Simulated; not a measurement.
# Which site? P in place of N in random wurtzite alloy of AlN and GaN (72 atoms): runs compared

At which site of random wurtzite alloy of AlN and GaN (72 atoms) does P in place of N cost least, and what about the site decides it?

Computed with an electronic-structure code: Kohn-Sham DFT, PBE, PAW (set soft_2), plane waves.

## Step 1: The cell as built

The cell holds 72 atoms: 27 Al, 36 N and 9 Ga. Its edges and angles: a = 9.394 Å, b = 9.394 Å, c = 10.066 Å, α = 90.0°, β = 90.0°, γ = 120.0°. It derives from AlN (wurtzite) and GaN, repeated 3×3×2. Wurtzite AlN, 3 x 3 x 2 conventional cells, 9 of 36 Al sites given to Ga at random (x = 0.250), lattice by Vegard's rule (a = 3.131 Å, c = 5.033 Å); not relaxed, displaced by a Gaussian of 0.02 Å.

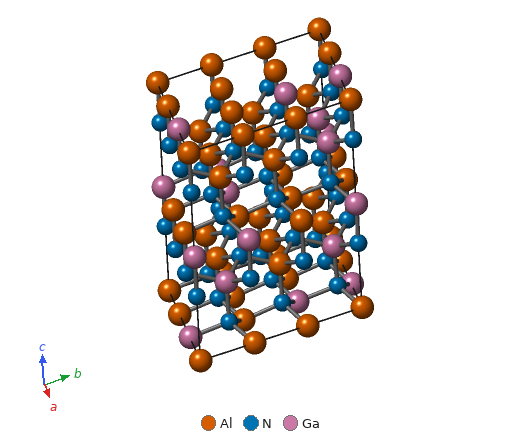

The cell as built. Bonds to atoms that aren't drawn are left out. Some periodic images of atoms are drawn too.

Limits known from the start: The Brillouin zone is sampled at Γ only, in a cell whose shortest periodic width is 8 Å.

## Step 2: The reference run

The reference is a single point at the end of the relaxation.

Every defect cell starts from the geometry of this run and is relaxed in the fixed cell.

Its input, with most atom lines left out:

```yaml
crystal:
  lattice:
    - [9.3939, 0.0, 0.0]
    - [-4.69695, 8.13536, 0.0]
    - [0.0, 0.0, 10.0656]
  atoms:
    - { symbol: Al, position: [0.00279, 0.0012, 0.0001] }
    - { symbol: "N", position: [0.11143, 0.22326, 0.05688] }
    - { symbol: Al, position: [0.11287, 0.22388, 0.24634] }
    - { symbol: "N", position: [0.00698, 0.00432, 0.30458] }
    - { symbol: Ga, position: [0.00189, 0.00025, 0.49887] }
    - { symbol: "N", position: [0.11161, 0.22322, 0.56665] }
    - { symbol: Al, position: [0.11234, 0.22393, 0.7542] }
    [... atom lines 8 to 72 left out ...]
kpoints:
  mp_grid: { grid: [1, 1, 1] }
hamiltonian:
  xc: pbe
scf:
  occupations: { method: fixed }
output:
  forces: true
  stress: true
  populations: true
  dos:
    method: { smearing: { sigma: 0.15 } }
    de: 0.1
    projected: { site_lists: { Al: [Al], Ga: [Ga], "N": ["N"] } }
  eigenvalues: true
  write_density: true
  write_potential: true
  volumetric_format: npy
```

```
free energy per atom   : -867.5244 eV/atom
r.m.s. force component : 0.01323 eV/Å
pressure               : 4.376 GPa
```

Filled and empty levels are parted by 3.48 eV at Γ alone; the mesh holds the band edges only if they fold onto it, so the gap at this level can be narrower or closed, while semilocal functionals tend to narrow gaps against experiment.

## Step 3: The runs

Each row is one run, on 4 threads of Arm Neoverse V1, shared host. The free energy is the program's total, comparable only between runs with the same functional, potentials and atoms.

| run | atoms | outcome | ionic steps, all passes | free energy (eV) | time | host memory (GiB) |
| --- | --- | --- | --- | --- | --- | --- |
| Single point at the start | 72 | converged | - | -62460.361 | 4.7 s | 0.89 |
| Relaxation | 72 | converged | 4 | -62461.759 | 15 s | 0.88 |
| Single point at the relaxed geometry | 72 | converged | - | -62461.759 | 8.8 s | 0.93 |
| P on a site of N, site N46 | 72 | converged | 5 | -62828.897 | 68 s | 1.4 |
| P on a site of N, site N66 | 72 | converged | 5 | -62829.817 | 73 s | 1.4 |
| P on a site of N, site N60 | 72 | converged | 5 | -62829.223 | 73 s | 1.4 |
| P on a site of N, site N64 | 72 | converged | 5 | -62828.870 | 67 s | 1.4 |
| P on a site of N, site N18 | 72 | converged | 5 | -62828.845 | 66 s | 1.4 |

In some runs the program notes that starting moments were not kept.

Local excerpt of 10 atoms (numbers count through the whole input) about site N66, the cheapest one, after relaxation; x, y, z are measured from there.

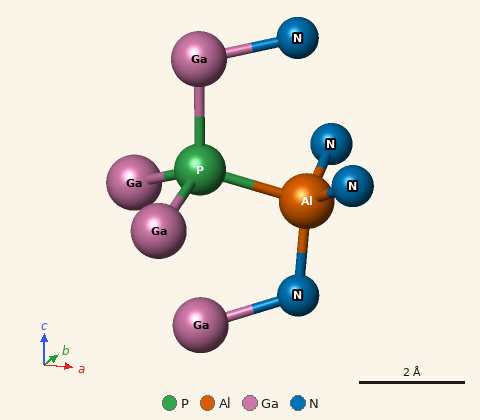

The atoms of the table, within 3.2 Å (arrows a, b, c point along x, y, z); some may hide others.

| atom | x | y | z | distance (Å) | bonds |
| --- | --- | --- | --- | --- | --- |
| P66 | -0.03 | -0.01 | 0.03 | 0.04 | 0 |
| Al1 | 1.76 | 1.01 | -0.67 | 2.14 | 3 |
| Ga65 | -0.04 | -2.06 | -0.67 | 2.17 | 3 |
| Ga49 | -1.82 | 0.99 | -0.68 | 2.18 | 3 |
| Ga67 | -0.04 | -0.04 | 2.23 | 2.23 | 3 |
| Ga71 | -0.02 | -0.01 | -3.07 | 3.07 | 4 |
| N18 | 3.14 | -0.02 | 0.03 | 3.14 | 4 |
| N2 | 1.56 | 2.73 | 0.00 | 3.15 | 4 |
| N8 | 1.61 | 0.93 | -2.55 | 3.15 | 4 |
| N4 | 1.60 | 0.93 | 2.58 | 3.18 | 4 |

The column of bonds counts only the pairs N-Al within 2.33 Å, N-Ga within 2.38 Å; other neighbours, such as metal atoms beside each other in a compound, aren't counted, and periodic images can show an atom twice.

## Step 4: The sites compared

All these cells hold the same atoms, so their energies can be compared with no chemical potential.

| site | neighbours | mean distance (Å) | atoms within 6 Å | energy over the best site (eV) | before relaxation (eV) | gain on relaxing (eV) |
| --- | --- | --- | --- | --- | --- | --- |
| N66 | AlGa3 | 1.92 | 91 | 0.00 | 0.00 | 3.85 |
| N60 | Al3Ga | 1.91 | 91 | 0.59 | 1.37 | 4.63 |
| N46 | Al3Ga | 1.90 | 90 | 0.92 | 1.67 | 4.60 |
| N64 | Al4 | 1.90 | 91 | 0.95 | 2.00 | 4.91 |
| N18 | Al4 | 1.90 | 90 | 0.97 | 2.01 | 4.89 |

Neighbours are those of the relaxed host within 2.33 Å (N-Al), 2.38 Å (N-Ga); other pairs aren't counted.

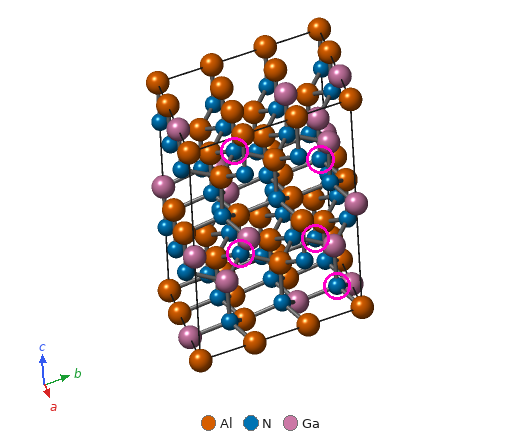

The relaxed cell with the tried sites ringed. Bonds to atoms that aren't drawn are left out. Some periodic images of atoms are drawn too.

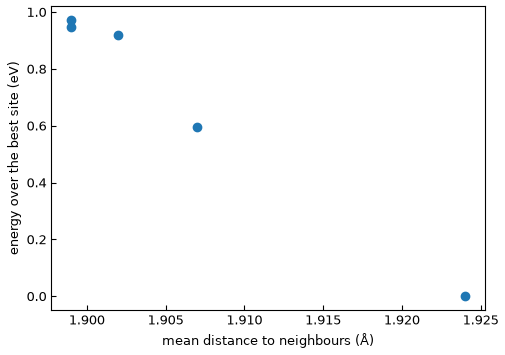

Site energy against the site's surroundings.

## Step 5: Findings

The cheapest site is N66 (4 neighbours, AlGa3); the dearest, N18 (4 neighbours, Al4), costs 0.97 eV more. The make-up of the first shell tracks the energy: each Ga neighbour changes it by about -0.32 eV, over 3 kinds of shell. Sites with the same first shell differ by up to 0.33 eV, from their geometry, farther neighbours or both. Relaxation gains 3.9 to 4.9 eV and leaves the best site the same.

Caveats: Defects are neutral and interact with their images. The reference ran with fixed occupations, but 5 of the 5 defect cells with fermi-dirac smearing of 0.025 eV, spin polarised. In the spin-polarised runs the search for a state of lower energy was switched off. Only 5 of the 36 N sites were tried; unless symmetry makes the others alike to these, a cheaper one may exist. The host structure and its lattice constant were typed by rule, without a check against the phase diagram. The pressure of 4.4 GPa says that the cell would expand at this level of theory.

The DFT runs together took 6.2 min of wall time.

[Logs are printed without paths, hosts, clocks, repeated set-up lines and the standing remarks that a program may print on its own settings, such as how far it seeks lower states.]

[Hosts, paths, dates, database ids (printed as entryN), source tags and the programs' standing remarks are cut or masked in the printed files.]
